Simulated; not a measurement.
# Layer-resolved density of states of 1T-VO₂ monolayer

The density of states of 1T-VO₂ monolayer, projected onto the atoms of each layer (PBE-D3(BJ), 18 × 18 k-points in the plane). Symbols along the top name the layers, the dashed line is the Fermi level. The brightest or darkest 1 % of values share one colour.

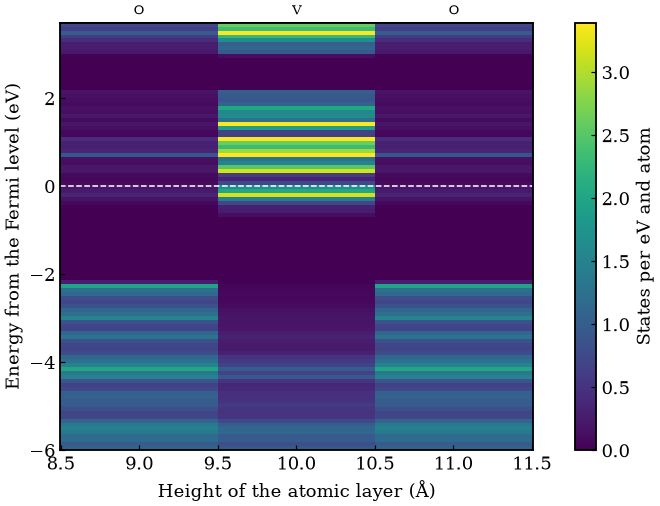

Within 1 eV of the Fermi level the V layer at 10.0 Å has the most states, 1.54 per eV and atom, and the O layers at 9.0 and 11.0 Å the fewest, 0.17. Only some of the empty bands were computed, so the map stops below the last of them and may lack states near its top. The sheet is a model: the run doesn't tell whether it can be made.

Measured cost: 14 s on 2 threads of Intel Xeon Platinum 8375C at 2.90GHz (Ice Lake), shared host (SCF, bands and DOS, PBE-D3(BJ), spin-polarised, VO2, 3 atoms, k-mesh 18×18×1, cutoff 420 eV).
